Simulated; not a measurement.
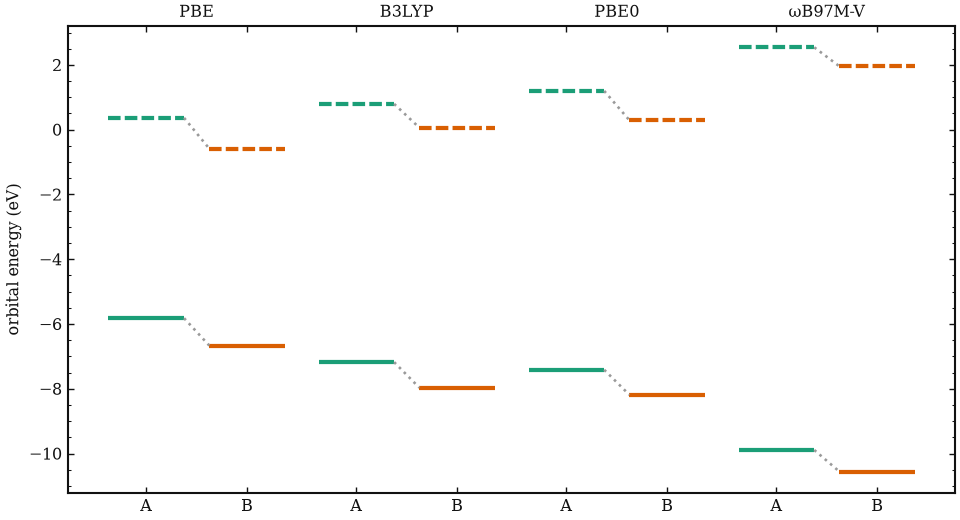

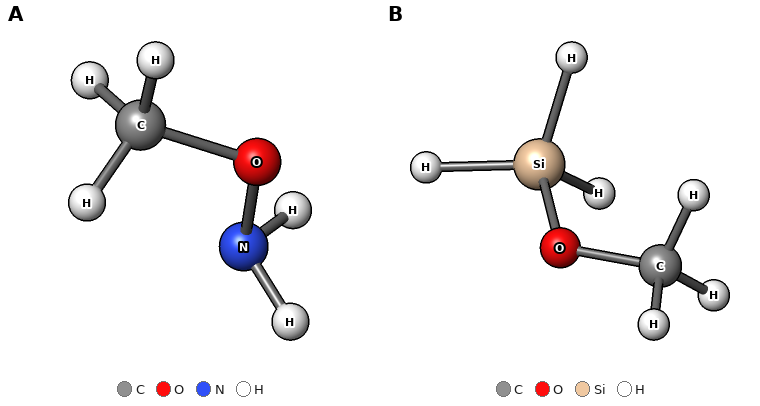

One change: A, CH₅NO (SMILES CON), becomes B, CH₆OSi (SMILES CO[SiH3]). NH₂ on O is replaced by SiH₃. HOMO (solid) and LUMO (dashed) computed in def2-TZVPP at PBE0-D4/def2-TZVP geometries, both minima by their frequencies, gas phase. Empty levels above zero depend strongly on the basis.

Q: What does the change do to HOMO and LUMO?

A: PBE: the HOMO falls by 0.85 eV, the LUMO falls by 0.95 eV, and the separation goes from 6.18 to 6.08 eV. B3LYP: the HOMO falls by 0.79 eV, the LUMO falls by 0.73 eV, and the separation goes from 7.97 to 8.03 eV. PBE0: the HOMO falls by 0.77 eV, the LUMO falls by 0.91 eV, and the separation goes from 8.61 to 8.48 eV. ωB97M-V: the HOMO falls by 0.67 eV, the LUMO falls by 0.59 eV, and the separation goes from 12.43 to 12.51 eV.

Q: Do the functionals agree on the effect?

A: They agree on the direction for both levels; the HOMO shift lies between −0.85 and −0.67 eV and the LUMO shift between −0.95 and −0.59 eV, while the separations themselves differ by up to 6.4 eV between functionals.
